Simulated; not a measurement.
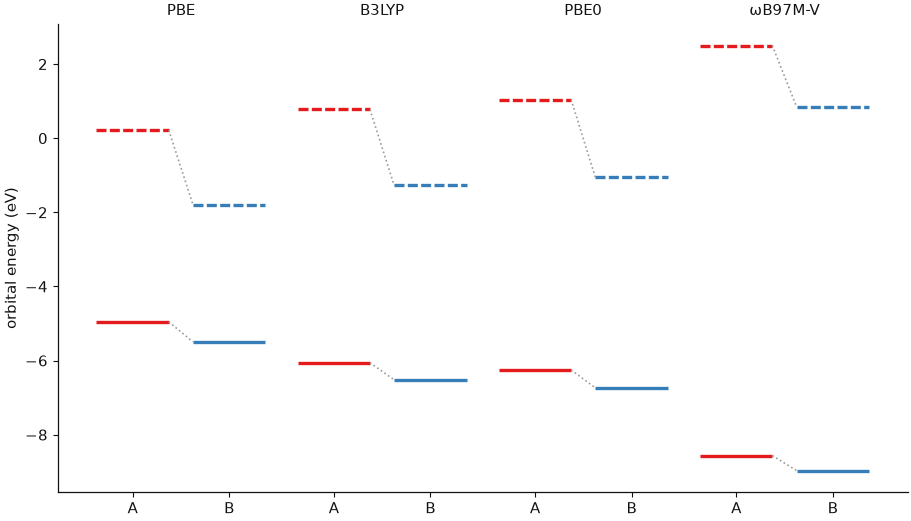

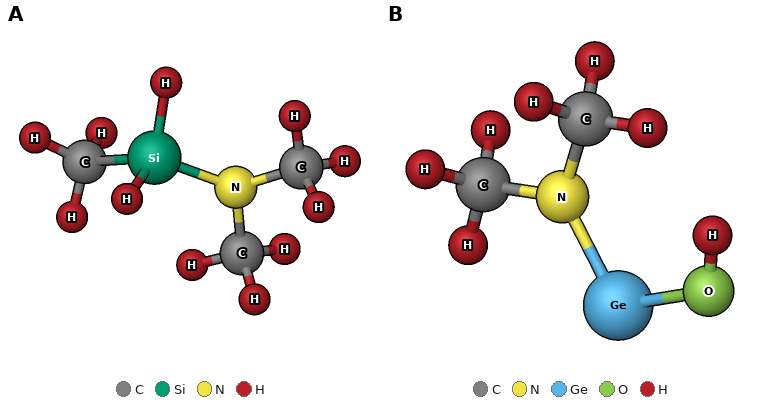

One change: A, C₃H₁₁NSi (SMILES C[SiH2]N(C)C), becomes B, C₂H₇GeNO (SMILES C[N](C)[Ge][OH]). CH₅Si (bound through Si) on N is replaced by GeHO (bound through Ge). HOMO (solid) and LUMO (dashed) computed in def2-TZVPP at PBE0-D4/def2-TZVP geometries, both minima by their frequencies, gas phase. Empty levels above zero depend strongly on the basis.

Question: What does the change do to HOMO and LUMO?

Answer: PBE: the HOMO falls by 0.54 eV, the LUMO falls by 2.01 eV, and the separation goes from 5.17 to 3.70 eV. B3LYP: the HOMO falls by 0.46 eV, the LUMO falls by 2.05 eV, and the separation goes from 6.83 to 5.25 eV. PBE0: the HOMO falls by 0.48 eV, the LUMO falls by 2.09 eV, and the separation goes from 7.29 to 5.68 eV. ωB97M-V: the HOMO falls by 0.41 eV, the LUMO falls by 1.65 eV, and the separation goes from 11.06 to 9.82 eV.

Question: Do the functionals agree on the effect?

Answer: They agree on the direction for both levels; the HOMO shift lies between −0.54 and −0.41 eV and the LUMO shift between −2.09 and −1.65 eV, while the separations themselves differ by up to 6.1 eV between functionals.

Note: one conformer of each flexible molecule.
